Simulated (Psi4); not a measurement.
**Run report: SiNH5 (charge −1), single-point calculation**

The run: single-point calculation of SiNH5, charge −1, multiplicity 2. Method and program: CAM-B3LYP/def2-SVPD, UKS (Psi4 1.11).

The geometry was optimised with CAM-B3LYP/def2-SVPD.

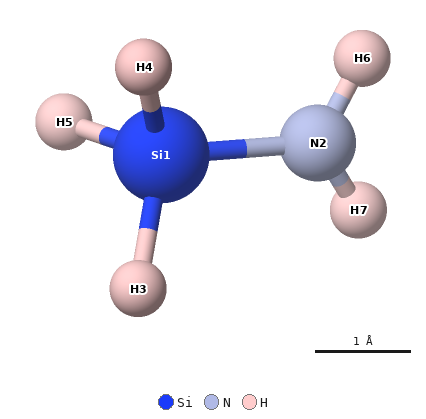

*The structure (ball-and-stick view, seen at a tilt; atoms are numbered from 1 in the order of the input).*

**The input (h5nsi.dat)**
```
memory 1600 MB

molecule system {
  -1 2
  Si    -0.420705    -0.303495    -0.419163
  N      0.627594     0.376064     0.783976
  H     -0.018653    -1.718557    -0.633567
  H     -1.815490    -0.227385     0.089570
  H     -0.387675     0.380226    -1.746858
  H      0.393313     1.225222     1.279316
  H      1.623367     0.203575     0.784547
  symmetry c1
}

set {
  basis def2-SVPD
  reference uks
}

e_tot, wfn = energy("cam-b3lyp", return_wfn=True)
```

Machine: 1 thread of AMD EPYC (Zen 5), 64 GiB of memory available, shared host.

Command:
```bash
psi4 h5nsi.dat h5nsi.out -n 1
```

**What the program printed**
```
Psi4 1.11 release

   => Loading Basis Set <=

    Name: DEF2-SVPD
    Role: ORBITAL
    Keyword: BASIS

         ---------------------------------------------------------
                                   SCF
                              UKS Reference
                        1 Threads,   1525 MiB Core
         ---------------------------------------------------------

  ==> Geometry <==

    Molecular point group: c1
    Full point group: C1

    Geometry (in Angstrom), charge = -1, multiplicity = 2:

       Center              X                  Y                   Z               Mass
    ------------   -----------------  -----------------  -----------------  -----------------
         SI          -0.352891513148    -0.231975259007    -0.398371742900    27.976926534650
         N            0.695407486852     0.447583740993     0.804767257100    14.003074004430
         H            0.049160486852    -1.647037259007    -0.612775742900     1.007825032230
         H           -1.747676513148    -0.155865259007     0.110361257100     1.007825032230
         H           -0.319861513148     0.451745740993    -1.726066742900     1.007825032230
         H            0.461126486852     1.296741740993     1.300107257100     1.007825032230
         H            1.691180486852     0.275094740993     0.805338257100     1.007825032230

  Running in c1 symmetry.

  Rotational constants: A =      2.29468  B =      0.41707  C =      0.40216 [cm^-1]
  Rotational constants: A =  68792.91289  B =  12503.48715  C =  12056.34994 [MHz]
  Nuclear repulsion =   64.425835685900267

  Charge       = -1
  Multiplicity = 2
  Electrons    = 27
  Nalpha       = 14
  Nbeta        = 13

  ==> Algorithm <==

  SCF Algorithm Type is DF.
  DIIS enabled.
  MOM disabled.
  Fractional occupation disabled.
  Guess Type is SAD.
  Energy threshold   = 1.00e-06
  Density threshold  = 1.00e-06
  Integral threshold = 1.00e-12

  ==> Primary Basis <==

  Basis Set: DEF2-SVPD
    Blend: DEF2-SVPD
    Number of shells: 38
    Number of basis functions: 84
    Number of Cartesian functions: 88
    Spherical Harmonics?: true
    Max angular momentum: 2

  ==> DFT Potential <==

   => LibXC <=

    Version 7.1.2

   => Composite Functional: CAM-B3LYP <=

    CAM-B3LYP Hyb-GGA Exchange-Correlation Functional

    Deriv               =              1
    GGA                 =           TRUE
    Meta                =          FALSE

    Exchange Hybrid     =           TRUE
    MP2 Hybrid          =          FALSE

   => Exchange Functionals <=

    0.3500         Becke 88 [omega = 0.3300]
    0.4600   Short-range recipe for B88 functional - erf [omega = 0.3300]

   => Exact (HF) Exchange <=

    0.4600            HF,LR [omega = 0.3300]
    0.1900               HF

   => Correlation Functionals <=

    0.1900   Vosko, Wilk & Nusair (VWN5)
    0.8100   Lee, Yang & Parr

   => LibXC Density Thresholds  <==

    XC_HYB_GGA_XC_CAM_B3LYP:  1.00E-14

   => Molecular Quadrature <=

    Radial Scheme          =       TREUTLER
    Pruning Scheme         =           NONE
    Nuclear Scheme         =       TREUTLER

    Blocking Scheme        =         OCTREE
    BS radius alpha        =              1
    Pruning alpha          =              1
    Radial Points          =             75
    Spherical Points       =            302
    Total Points           =         152987
    Total Blocks           =           1210
    Max Points             =            255
    Max Functions          =             84
    Weights Tolerance      =       1.00E-15

   => Loading Basis Set <=

    Name: (DEF2-SVPD AUX)
    Role: JKFIT
    Keyword: DF_BASIS_SCF

  ==> Integral Setup <==

  DFHelper Memory: AOs need 0.049 GiB; user supplied 0.771 GiB.
  SCF_SUBTYPE=INCORE selected. In-core MEM_DF algorithm will be used.
  Using in-core AOs.

  ==> MemDFJK: Density-Fitted J/K Matrices <==

    J tasked:                   Yes
    K tasked:                   Yes
    wK tasked:                  Yes
    Omega:                3.300E-01
    Memory [MiB]:               789
    Algorithm:                 Core
    Schwarz Cutoff:           1E-12
    Mask sparsity (%):       0.0283
    Fitting Condition:        1E-10

   => Auxiliary Basis Set <=

  Basis Set: (DEF2-SVPD AUX)
    Blend: DEF2-UNIVERSAL-JKFIT
    Number of shells: 93
    Number of basis functions: 295
    Number of Cartesian functions: 348
    Spherical Harmonics?: true
    Max angular momentum: 4

  Cached 100.0% of DFT collocation blocks in 0.346 [GiB].

  Minimum eigenvalue in the overlap matrix is 4.4249030216E-04.
  Reciprocal condition number of the overlap matrix is 5.7949551086E-05.
    Using symmetric orthogonalization.

  ==> Pre-Iterations <==

  SCF Guess: Superposition of Atomic Densities via on-the-fly atomic UHF (no occupation information).

   -------------------------
    Irrep   Nso     Nmo
   -------------------------
     A         84      84
   -------------------------
    Total      84      84
   -------------------------

  ==> Iterations <==

                           Total Energy        Delta E     RMS |[F,P]|

   @DF-UKS iter SAD:  -346.57880653523580   -3.46579e+02   0.00000e+00
   @DF-UKS iter   1:  -346.74807861676874   -1.69272e-01   8.93297e-03 ADIIS/DIIS
   @DF-UKS iter   2:  -346.54816001875440    1.99919e-01   1.18621e-02 ADIIS/DIIS
   @DF-UKS iter   3:  -347.04465952871971   -4.96500e-01   7.63221e-04 ADIIS/DIIS
   @DF-UKS iter   4:  -347.04862248770507   -3.96296e-03   3.49243e-04 ADIIS/DIIS
   @DF-UKS iter   5:  -347.05022247505696   -1.59999e-03   1.39215e-04 ADIIS/DIIS
   @DF-UKS iter   6:  -347.05131003995444   -1.08756e-03   7.77778e-05 DIIS
   @DF-UKS iter   7:  -347.05216435344454   -8.54313e-04   4.30753e-05 DIIS
   @DF-UKS iter   8:  -347.05250904010722   -3.44687e-04   2.39635e-05 DIIS
   @DF-UKS iter   9:  -347.05260426044748   -9.52203e-05   6.64956e-06 DIIS
   @DF-UKS iter  10:  -347.05260864462946   -4.38418e-06   2.64716e-06 DIIS
   @DF-UKS iter  11:  -347.05260899477474   -3.50145e-07   8.82528e-07 DIIS
  Energy and wave function converged.

  ==> Post-Iterations <==

   Electrons on quadrature grid:
      Nalpha   =   13.9999484489 ; deviation = -5.155e-05
      Nbeta    =   13.0000061290 ; deviation = 6.129e-06
      Ntotal   =   26.9999545779 ; deviation = -4.542e-05

   @Spin Contamination Metric:   7.955080165E-04
   @S^2 Expected:                7.500000000E-01
   @S^2 Observed:                7.507955080E-01
   @S   Expected:                5.000000000E-01
   @S   Observed:                5.000000000E-01

    Orbital Energies [Eh]
    ---------------------

    Alpha Occupied:

       1A    -66.016876     2A    -14.188469     3A     -5.180177
       4A     -3.542897     5A     -3.542650     6A     -3.542251
       7A     -0.727601     8A     -0.435783     9A     -0.370168
      10A     -0.286797    11A     -0.237971    12A     -0.226205
      13A     -0.135348    14A      0.086604

    Alpha Virtual:

      15A      0.202237    16A      0.247273    17A      0.248822
      18A      0.257041    19A      0.270055    20A      0.303516
      21A      0.320018    22A      0.344861    23A      0.349306
      24A      0.354817    25A      0.377708    26A      0.404965
      27A      0.406754    28A      0.409809    29A      0.435568
      30A      0.465619    31A      0.479902    32A      0.485933
      33A      0.510452    34A      0.538495    35A      0.540344
      36A      0.545411    37A      0.570856    38A      0.574580
      39A      0.585649    40A      0.606625    41A      0.613542
      42A      0.633417    43A      0.703878    44A      0.734554
      45A      0.775251    46A      0.784387    47A      0.792404
      48A      0.842809    49A      0.869437    50A      0.965578
      51A      1.005443    52A      1.006032    53A      1.053063
      54A      1.055988    55A      1.152836    56A      1.183955
      57A      1.267504    58A      1.281211    59A      1.308800
      60A      1.331480    61A      1.349506    62A      1.573880
      63A      1.752613    64A      1.766771    65A      1.840089
      66A      1.940309    67A      1.953492    68A      1.987733
      69A      2.014620    70A      2.056109    71A      2.119357
      72A      2.140850    73A      2.195818    74A      2.259091
      75A      2.334762    76A      2.465091    77A      2.503742
      78A      2.526161    79A      2.585588    80A      2.886173
      81A      2.924438    82A      3.121799    83A      3.506619
      84A      3.723887

    Beta Occupied:

       1A    -66.016430     2A    -14.185737     3A     -5.179598
       4A     -3.542571     5A     -3.542088     6A     -3.541118
       7A     -0.723018     8A     -0.431077     9A     -0.367040
      10A     -0.282214    11A     -0.236418    12A     -0.225068
      13A     -0.133240

    Beta Virtual:

      14A      0.185988    15A      0.206370    16A      0.251431
      17A      0.257745    18A      0.262343    19A      0.286577
      20A      0.301638    21A      0.318090    22A      0.354734
      23A      0.354741    24A      0.355268    25A      0.380439
      26A      0.405083    27A      0.410623    28A      0.411080
      29A      0.437238    30A      0.464967    31A      0.478367
      32A      0.485644    33A      0.511920    34A      0.539080
      35A      0.539357    36A      0.544258    37A      0.569748
      38A      0.574461    39A      0.586000    40A      0.606712
      41A      0.613728    42A      0.632628    43A      0.702871
      44A      0.733992    45A      0.775043    46A      0.783850
      47A      0.793241    48A      0.843072    49A      0.869435
      50A      0.965207    51A      1.005299    52A      1.007757
      53A      1.054582    54A      1.058975    55A      1.155652
      56A      1.184498    57A      1.267294    58A      1.282217
      59A      1.309765    60A      1.331943    61A      1.350634
      62A      1.574593    63A      1.752841    64A      1.766606
      65A      1.839094    66A      1.940984    67A      1.953594
      68A      1.988540    69A      2.016175    70A      2.057103
      71A      2.119833    72A      2.140993    73A      2.196769
      74A      2.259871    75A      2.335849    76A      2.468135
      77A      2.504220    78A      2.526454    79A      2.588700
      80A      2.889481    81A      2.926722    82A      3.125356
      83A      3.508821    84A      3.726769

    Final Occupation by Irrep:
              A
    DOCC [    13 ]
    SOCC [     1 ]
    NA   [    14 ]
    NB   [    13 ]

  @DF-UKS Final Energy:  -347.05260899477474

   => Energetics <=

    Nuclear Repulsion Energy =             64.4258356859002674
    One-Electron Energy =                -610.9279047096267732
    Two-Electron Energy =                 221.6662266136409301
    DFT Exchange-Correlation Energy =     -22.2167665846891254
    Empirical Dispersion Energy =           0.0000000000000000
    VV10 Nonlocal Energy =                  0.0000000000000000
    Total Energy =                       -347.0526089947748005

  UHF NO Occupations:
  HONO-2 :   12  A 1.9999112
  HONO-1 :   13  A 1.9997505
  HONO-0 :   14  A 1.0000000
  LUNO+0 :   15  A 0.0002495
  LUNO+1 :   16  A 0.0000888
  LUNO+2 :   17  A 0.0000252
  LUNO+3 :   18  A 0.0000147

Computation Completed

Properties will be evaluated at   0.000000,   0.000000,   0.000000 [a0]

Properties computed using the SCF density matrix

 Multipole Moments:

 ------------------------------------------------------------------------------------
     Multipole            Electronic (a.u.)      Nuclear  (a.u.)        Total (a.u.)
 ------------------------------------------------------------------------------------

 L = 1.  Multiply by 2.5417464519 to convert [e a0] to [Debye]
 Dipole X            :         -0.5068076            0.1158415           -0.3909661
 Dipole Y            :         -0.5393427            0.2005231           -0.3388196
 Dipole Z            :         -0.1468185           -0.1263647           -0.2731832
 Magnitude           :                                                    0.5850490

 ------------------------------------------------------------------------------------

	total time  =          6 seconds =       0.10 minutes

    Psi4 run time: 0:00:06.00
```

**Key numbers**

```json
{"quantity": "outcome", "value": "converged"}
{"quantity": "total energy", "value": "−347.052609 hartree"}
{"quantity": "basis functions", "value": "84"}
{"quantity": "⟨S²⟩", "value": "0.751"}
{"quantity": "wall time", "value": "6.6 s"}
{"quantity": "peak memory", "value": "0.61 GiB"}
```

**Remarks**

The record of the run, not the program, notes: unbound anion.
